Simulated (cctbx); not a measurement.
# Bonding in the diffraction of CaGa₂

CaGa₂ (space group P6/mmm, No. 191); a = 4.467 Å and c = 3.872 Å. Static structure factors of the conventional cell, from a PBE density from GPAW (a 450 eV cutoff and 6 × 6 × 6 k-points), are set against those of free spherical atoms at the same places. The cell and the atoms were relaxed with PBE first. The right panel gives the relative changes of the structure factors for X-rays and for electrons, without the weakest reflections.

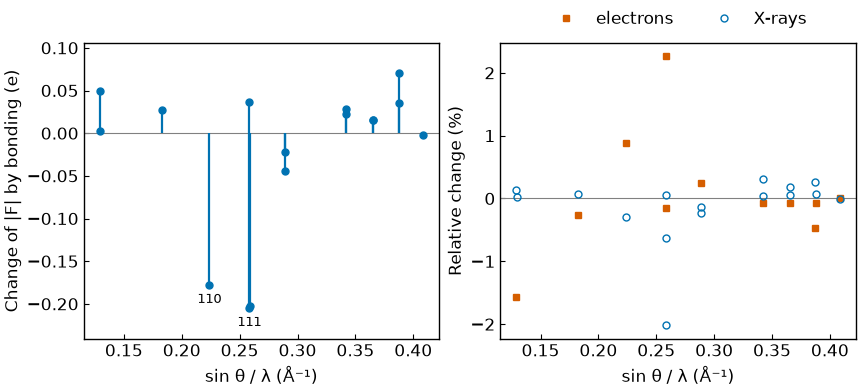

Among the reflections shown the largest change is on 111: |F| goes from 32.87 to 32.66 e, a change of −0.6 %. Electrons feel the nuclei and the electrons together, and at low angles the two nearly cancel, so the same change of density weighs more: for electrons the structure factor of 111 changes by 2.3 %, for X-rays by −0.6 %.

The structure is taken as given: this run doesn't tell whether it is the form that the compound takes at room conditions.

Values given without a source come from calculations.

Measured cost of this study's runs, whether or not they are used above (CaGa2), on shared hosts:

| program | run | level | atoms | k-mesh | cutoff | hardware | wall time |
| --- | --- | --- | --- | --- | --- | --- | --- |
| GPAW | SCF and density | PBE | 3 | 6×6×6 | 450 eV | 4 MPI ranks of Arm Neoverse V1 | 6.3 s |
| cctbx | structure factors | – | – | – | – | 1 thread of Arm Neoverse V1 | 0.32 s |

Each time is that of one step. Some steps read the files of earlier runs, which need not all be listed here.
